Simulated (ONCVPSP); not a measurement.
**An ONCV potential for Ru, from input to tests**

Do these settings give a usable potential? It is generated, then checked for transferability, scattering, ghosts and hardness.

Program: ONCVPSP 4.0.1.1 (patched build). Reference atom: PBEsol, scalar-relativistic, spherical and spin-unpolarised. All values are calculated.

### 1 The atom and the settings

Typed settings, in words:

- element: ruthenium (Ru, Z = 44)
- type: optimised norm-conserving Vanderbilt (ONCV)
- frozen core: [Ar] 3d10
- valence charge: 16
- reference configuration: 4s2 4p6 4d6.5 (charge +1.5)
- partial waves: 4s: rc 1.60 bohr, ncon 4, nbas 8, qcut 8.2 1/bohr, 2 projectors, debl 1.4 Ha; 4p: rc 1.10 bohr, ncon 4, nbas 7, qcut 7.7 1/bohr, 2 projectors, debl 0.7 Ha; 4d: rc 1.95 bohr, ncon 3, nbas 7, qcut 7.3 1/bohr, 2 projectors, debl 1.4 Ha
- local potential: polynomial inside 0.70 bohr (lpopt 5, dvloc0 0 Ha)
- core correction: Teter function, fcfact 4.25, rcfact 1.35

An earlier all-electron run gives the scale for the radii.

All-electron outer shells of the reference configuration (PBEsol, scalar-relativistic, ld1.x):

```csv
shell,level (eV),outermost node (bohr),outermost maximum (bohr)
4s,-89.80,0.48,0.92
4p,-59.83,0.49,0.98
4d,-18.11,0.48,1.21
5s,-14.57,1.23,2.50
5p,-9.49,1.38,3.05
```

### 2 The generation run

Input file Ru.dat:

```
# ATOM AND REFERENCE CONFIGURATION
# atsym  z   nc   nv     iexc    psfile
  Ru 44.00    6    3  -116133      upf
#
#   n    l    f
    1    0    2.00
    2    0    2.00
    2    1    6.00
    3    0    2.00
    3    1    6.00
    3    2   10.00
    4    0    2.00
    4    1    6.00
    4    2    6.50
#
# PSEUDOPOTENTIAL AND OPTIMIZATION
# lmax
    2
#
#   l,   rc,      ep,       ncon, nbas, qcut
    0    1.60    0.00    4    8    8.20
    1    1.10    0.00    4    7    7.70
    2    1.95    0.00    3    7    7.30
#
# LOCAL POTENTIAL
# lloc, lpopt,  rc(5),   dvloc0
    4    5    0.70    0.00
#
# VANDERBILT-KLEINMAN-BYLANDER PROJECTORs
# l, nproj, debl
    0    2    1.40
    1    2    0.70
    2    2    1.40
#
# MODEL CORE CHARGE
# icmod, fcfact, rcfact
    3    4.25    1.35
#
# LOG DERIVATIVE ANALYSIS
# epsh1, epsh2, depsh
   -5.00    5.00    0.04
#
# OUTPUT GRID
# rlmax, drl
    6.00    0.01
#
# TEST CONFIGURATIONS
# ncnf
    4
# nvcnf
#   n    l    f
    4
    4    0    2.00
    4    1    6.00
    4    2    7.00
    5    0    1.00
#
    3
    4    0    2.00
    4    1    6.00
    4    2    7.00
#
    3
    4    0    2.00
    4    1    6.00
    4    2    6.00
#
    4
    4    0    2.00
    4    1    6.00
    4    2    6.00
    5    0    1.00
#
```

The run is started by

```console
$ oncvpsp.x < Ru.dat > Ru.out
```

Output in Ru.out (without the consistency checks and plot data):

```text
ONCVPSP  (Optimized Norm-Conservinng Vanderbilt PSeudopotential)
scalar-relativistic version 4.0.1.1, modified

#   n    l    f        energy (Ha)
    1    0    2.00    -8.0620882E+02
    2    0    2.00    -1.1634766E+02
    2    1    6.00    -1.0427436E+02
    3    0    2.00    -2.0887883E+01
    3    1    6.00    -1.6921073E+01
    3    2   10.00    -1.0533173E+01
    4    0    2.00    -3.3001600E+00
    4    1    6.00    -2.1987500E+00
    4    2    6.50    -6.6549558E-01

Reference configufation results
  iterations    21
  all-electron total energy (Ha)   -4.52788453D+03

Begin loop to  construct optimized pseudo wave functions
and semi-local pseudopoentials for all angular momenta

WARNING wellstate: negative energy specified for n= 5 l=  0
WARNING scattering state with energy  0.25000000
WARNING will be used for the first projector

   Wellstate for l =  0  n =  6
     eigenvalue =   0.2500
     asymptotic potential =   0.7500
     half-point radius =  4.5281

Calculating optimized projector #   1

 for l=   0

    Fraction of norm inside rc  0.937513
    Optimizing pswf for qcut=   8.21 a_B^-1,  ecut=  33.70 Ha
    Residual kinetic energy error=  9.34D-07 Ha

    Energy error per electron        Cutoff
         Ha          eV             Ha
         0.01000     0.27211       18.13
         0.00100     0.02721       23.23
         0.00010     0.00272       27.32
         0.00001     0.00027       30.40

Calculating optimized projector #   2

 for l=   0

    Fraction of norm inside rc  0.049619
    Optimizing pswf for qcut=   8.21 a_B^-1,  ecut=  33.70 Ha
    Residual kinetic energy error=  1.47D-06 Ha

    Energy error per electron        Cutoff
         Ha          eV             Ha
         0.01000     0.27211       14.21
         0.00100     0.02721       21.48
         0.00010     0.00272       26.58
         0.00001     0.00027       30.52

WARNING wellstate: negative energy specified for n= 5 l=  1
WARNING scattering state with energy  0.25000000
WARNING will be used for the first projector

   Wellstate for l =  1  n =  6
     eigenvalue =   0.2500
     asymptotic potential =   0.7500
     half-point radius =  5.6970

Calculating optimized projector #   1

 for l=   1

    Fraction of norm inside rc  0.521448
    Optimizing pswf for qcut=   7.69 a_B^-1,  ecut=  29.57 Ha
    Residual kinetic energy error=  4.19D-03 Ha

    Energy error per electron        Cutoff
         Ha          eV             Ha
         0.01000     0.27211       25.10
         0.00100     0.02721       60.73
         0.00010     0.00272      113.84
         0.00001     0.00027      132.52

Calculating optimized projector #   2

 for l=   1

    Fraction of norm inside rc  0.029434
    Optimizing pswf for qcut=   7.69 a_B^-1,  ecut=  29.57 Ha
    Residual kinetic energy error=  5.15D-04 Ha

    Energy error per electron        Cutoff
         Ha          eV             Ha
         0.01000     0.27211        9.06
         0.00100     0.02721       26.29
         0.00010     0.00272       57.71
         0.00001     0.00027      155.94

   Wellstate for l =  2  n =  6
     eigenvalue =   0.7345
     asymptotic potential =   1.2345
     half-point radius =  5.1516

Calculating optimized projector #   1

 for l=   2

    Fraction of norm inside rc  0.752970
    Optimizing pswf for qcut=   7.30 a_B^-1,  ecut=  26.62 Ha
    Residual kinetic energy error=  2.02D-06 Ha

    Energy error per electron        Cutoff
         Ha          eV             Ha
         0.01000     0.27211       15.57
         0.00100     0.02721       19.31
         0.00010     0.00272       22.30
         0.00001     0.00027       25.03

Calculating optimized projector #   2

 for l=   2

    Fraction of norm inside rc  0.076378
    Optimizing pswf for qcut=   7.30 a_B^-1,  ecut=  26.62 Ha
    Residual kinetic energy error=  3.03D-06 Ha

    Energy error per electron        Cutoff
         Ha          eV             Ha
         0.01000     0.27211       14.21
         0.00100     0.02721       18.81
         0.00010     0.00272       22.32
         0.00001     0.00027       25.42

Construct Vanderbilt / Kleinmman-Bylander projectors

B matrix Hermiticity error, ll=   0
   1   2   -3.5379E-04

  Orthonormal projector coefficients  2.4960E+01  2.0457E+00

B matrix Hermiticity error, ll=   1
   1   2   -2.2233E-04

  Orthonormal projector coefficients  2.0325E+01  3.1300E+00

B matrix Hermiticity error, ll=   2
   1   2   -1.0456E-04

  Orthonormal projector coefficients  8.6644E+00 -2.0187E+00

Model core correction analysis
  based on d2Exc/dn_idn_j

d2excae - all-electron derivatives

   -3.333772D-02   -2.976990D-02   -1.814130D-02
   -2.977012D-02   -2.792574D-02   -1.925606D-02
   -1.814156D-02   -1.925614D-02   -2.022473D-02

d2excps - pseudofunction derivatives with no core correction

   -4.183400D-02   -3.393436D-02   -1.917567D-02
   -3.393537D-02   -3.144278D-02   -2.070866D-02
   -1.917606D-02   -2.070877D-02   -2.124764D-02

rms 2nd derivative error    3.751372E-03

rmatch, rhocmatch    0.6934   15.5906

Teter function model core charge with specified parameters

d2excps - pseudofunction derivatives with core correction

   -3.123076D-02   -2.850138D-02   -1.742705D-02
   -2.850141D-02   -2.790067D-02   -1.946960D-02
   -1.742715D-02   -1.946964D-02   -2.083018D-02

rms 2nd derivative error    1.007579E-03

Pseudoatom total energy  -94.097824

Diagnostic tests using Vanderbilt-Kleinman-Bylander pseudopotentials
  1 or more projectors used as specified by nproj input data

   l    rcore       rmatch      e in        delta e   norm test  slope test

   0   1.6021941   1.6508401  -3.3001600   0.0000047   1.0002016   1.0001951
   0   1.6021941   1.6508401   0.2500000   0.0000368   1.0002361   1.0002361

   1   1.1057076   1.1392793  -2.1987500  -0.0000316   1.0001489   1.0002030
   1   1.1057076   1.1392793   0.2500000   0.0000041   1.0004590   1.0004590

   2   1.9518592   2.0111218  -0.6654956  -0.0000184   1.0000682   1.0000451
   2   1.9518592   2.0111218   0.7345044   0.0000042   1.0002145   1.0002145

 Testing for bound ghosts
   n   l    E NL Schr. Eq   E Basis Diag.   E Cutoff

       0                       -7.763974    102.94  WARNING - GHOST(-)
   1   0       -3.300155       -3.300144    102.94

   2   1       -2.198782       -2.196688    181.20

   3   2       -0.665514       -0.665073     67.84

 Testing for highly-localized positive-energy ghosts
       l    <radius>/rc     E Basis Diag.   E Cutoff

       1        0.642597        9.139666    181.20  WARNING - GHOST(+)

       2        0.988838       11.204207     67.84  WARNING - GHOST(+)

Test configuration 0

   n   l     f        eae           eps        diff
   1   0  2.0000 -806.20882438
   2   0  2.0000 -116.34766444
   2   1  6.0000 -104.27436095
   3   0  2.0000  -20.88788330
   3   1  6.0000  -16.92107331
   3   2 10.0000  -10.53317277
   4   0  2.0000   -3.30015999   -3.30015534    4.65D-06
   4   1  6.0000   -2.19875005   -2.19878161   -3.16D-05
   4   2  6.5000   -0.66549558   -0.66551400   -1.84D-05

    Total energies and differences
      AE_ref= -4.52788453D+03  AE_tst= -4.52788453D+03  dif=  0.00D+00
      PS_ref= -9.40978240D+01  PS_tst= -9.40978240D+01  dif=  1.42D-14
      PSP excitation error= -1.42D-14

Test configuration 1

   n   l     f        eae           eps        diff
   1   0  2.0000 -805.71098883
   2   0  2.0000 -115.85218642
   2   1  6.0000 -103.77877074
   3   0  2.0000  -20.39179182
   3   1  6.0000  -16.42499615
   3   2 10.0000  -10.03727010
   4   0  2.0000   -2.80453396   -2.80398282    5.51D-04
   4   1  6.0000   -1.70443252   -1.70425522    1.77D-04
   4   2  7.0000   -0.19171719   -0.19174167   -2.45D-05
   5   0  1.0000   -0.15687351   -0.15685894    1.46D-05

    Total energies and differences
      AE_ref= -4.52788453D+03  AE_tst= -4.52843367D+03  dif= -5.49D-01
      PS_ref= -9.40978240D+01  PS_tst= -9.46470190D+01  dif= -5.49D-01
      PSP excitation error=  5.52D-05

Test configuration 2

   n   l     f        eae           eps        diff
   1   0  2.0000 -805.98174450
   2   0  2.0000 -116.11875702
   2   1  6.0000 -104.04560019
   3   0  2.0000  -20.65969562
   3   1  6.0000  -16.69288633
   3   2 10.0000  -10.30480825
   4   0  2.0000   -3.07605789   -3.07630373   -2.46D-04
   4   1  6.0000   -1.97731594   -1.97745424   -1.38D-04
   4   2  7.0000   -0.46107789   -0.46115575   -7.79D-05

    Total energies and differences
      AE_ref= -4.52788453D+03  AE_tst= -4.52816542D+03  dif= -2.81D-01
      PS_ref= -9.40978240D+01  PS_tst= -9.43787434D+01  dif= -2.81D-01
      PSP excitation error=  3.36D-05

Test configuration 3

   n   l     f        eae           eps        diff
   1   0  2.0000 -806.45829341
   2   0  2.0000 -116.59952422
   2   1  6.0000 -104.52604996
   3   0  2.0000  -21.13820507
   3   1  6.0000  -17.17139138
   3   2 10.0000  -10.78377648
   4   0  2.0000   -3.54358226   -3.54319411    3.88D-04
   4   1  6.0000   -2.43864784   -2.43843755    2.10D-04
   4   2  6.0000   -0.88673808   -0.88654214    1.96D-04

    Total energies and differences
      AE_ref= -4.52788453D+03  AE_tst= -4.52749715D+03  dif=  3.87D-01
      PS_ref= -9.40978240D+01  PS_tst= -9.37104554D+01  dif=  3.87D-01
      PSP excitation error=  2.08D-05

Test configuration 4

   n   l     f        eae           eps        diff
   1   0  2.0000 -806.12658489
   2   0  2.0000 -116.27258969
   2   1  6.0000 -104.19881693
   3   0  2.0000  -20.81054472
   3   1  6.0000  -16.84375405
   3   2 10.0000  -10.45646156
   4   0  2.0000   -3.21514149   -3.21366660    1.47D-03
   4   1  6.0000   -2.11007892   -2.10943048    6.48D-04
   4   2  6.0000   -0.56669190   -0.56644075    2.51D-04
   5   0  1.0000   -0.43397418   -0.43398782   -1.36D-05

    Total energies and differences
      AE_ref= -4.52788453D+03  AE_tst= -4.52806141D+03  dif= -1.77D-01
      PS_ref= -9.40978240D+01  PS_tst= -9.42748353D+01  dif= -1.77D-01
      PSP excitation error=  1.36D-04
```

Wall time 5 s (1 thread of Neoverse-V1, shared host).

The projector energies used in the s channel were -3.300, 0.250 Ha; the program set a typed value aside. The projector energies used in the p channel were -2.199, 0.250 Ha; the program set a typed value aside.

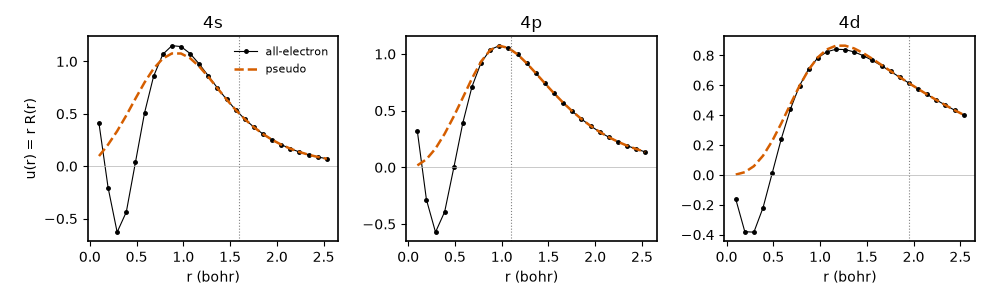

Bound waves of the atom and their pseudo partners (4s, 4p, 4d), with the matching radii dotted. The curves join 26 sampled radii, too few to resolve the innermost nodes.

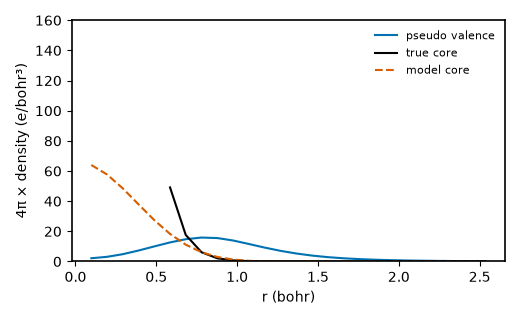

Valence density, true core and model core. The true core is left out near the nucleus, where the program caps it.

### 3 The configuration tests of the same run

Energies count from the reference configuration 4s2 4p6 4d6.5; the error is all-electron less pseudo.

```csv
valence configuration,charge,ΔE all-electron (eV),error AE − PS (meV)
4s2 4p6 4d7 5s1,0,-14.943,+1.5
4s2 4p6 4d7,+1,-7.643,+0.9
4s2 4p6 4d6,+2,10.541,+0.6
4s2 4p6 4d6 5s1,+1,-4.813,+3.7
```

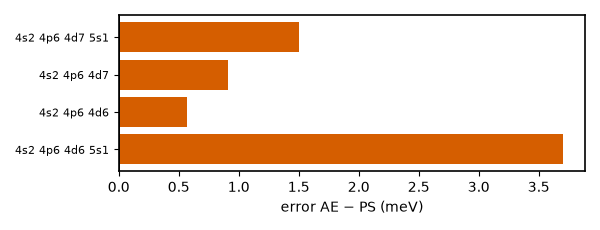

Error of the potential in each test configuration.

### 4 Scattering by logarithmic derivatives

Taken from the files of the generation run. The phase is arctan(r·R′/R) of the radial function R, unwrapped, with energies in Ha. A pole is an energy at which the radial function vanishes at the test radius. The pseudo phase is shifted by a multiple of π to meet the all-electron one at the reference energy. Levels narrower than the energy grid can be missing from the poles. The last column is the largest difference on the grid between −0.5 and +0.5 Ha.

| channel | radius (bohr) | reference (Ha) | poles AE | poles PS | window around the reference with phases within 0.05 rad (Ha) | largest difference near zero (rad) |
| --- | --- | --- | --- | --- | --- | --- |
| s | 1.62 | -3.30 | -2.77 | -2.77 | the whole range | 0.000 |
| p | 1.12 | -2.20 | 2.87 | 2.85 | the whole range | 0.000 |
| d | 1.98 | -0.67 | -0.06 | -0.06 | the whole range | 0.000 |

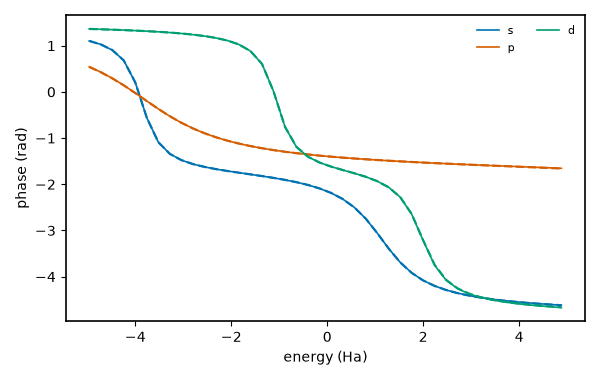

All-electron (solid) and pseudo (dashed) phases against energy.

### 5 Plane-wave cutoff and ghosts

From the same output: the cutoffs (Ha) at which the residual kinetic energy of the hardest occupied pseudo-wave falls to 1 and 0.1 mHa per electron are 61 Ha and 114 Ha.

The program's own ghost test: GHOST(-) flagged for s at -211.3 eV; GHOST(+) flagged for p at 248.7 eV, d at 304.9 eV.

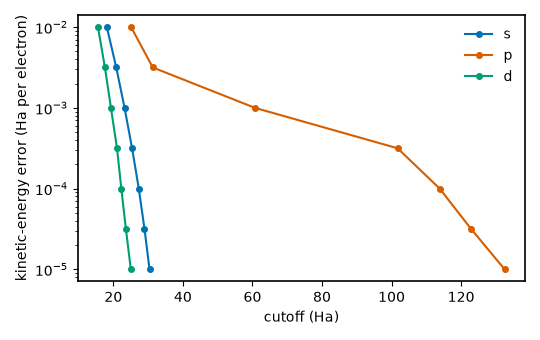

Convergence profile of the first projector's wave in each channel.

### 6 Results

| quantity | value |
| --- | --- |
| cutoffs for 1 and 0.1 mHa per electron, occupied waves | 61 Ha and 114 Ha |
| bound ghosts | s at -211.27 eV |
| GHOST(+) flags | p at 249 eV, d at 305 eV |
| largest test error (AE − PS) | +3.7 meV, for 4s2 4p6 4d6 5s1 |
| largest phase difference near zero energy, channels read | 0.000 rad |
| rms error of d²Exc/dn², without and with the model core | 3.75 and 1.01 mHa |
| projector energies reset by the program | s: -3.300, 0.250 Ha; p: -2.199, 0.250 Ha |

In words: It has a bound ghost (s), a state that the atom doesn't have, and that rules the file out. By total energies transferability is very good: the largest error is 3.7 meV on 4.8 eV, for 4s2 4p6 4d6 5s1. Atomic tests can pass in spite of a ghost, since they solve only for the levels asked. The potential is hard: the looser tolerance needs 61 Ha. At the looser tolerance the 4p wave is the slowest; 4s needs 23 Ha. Near zero energy the phases of the channels with partial waves agree within 0.001 rad. The program also flags highly localised states, GHOST(+) (p, d). These are tests on the free atom; a crystal test is still owed.
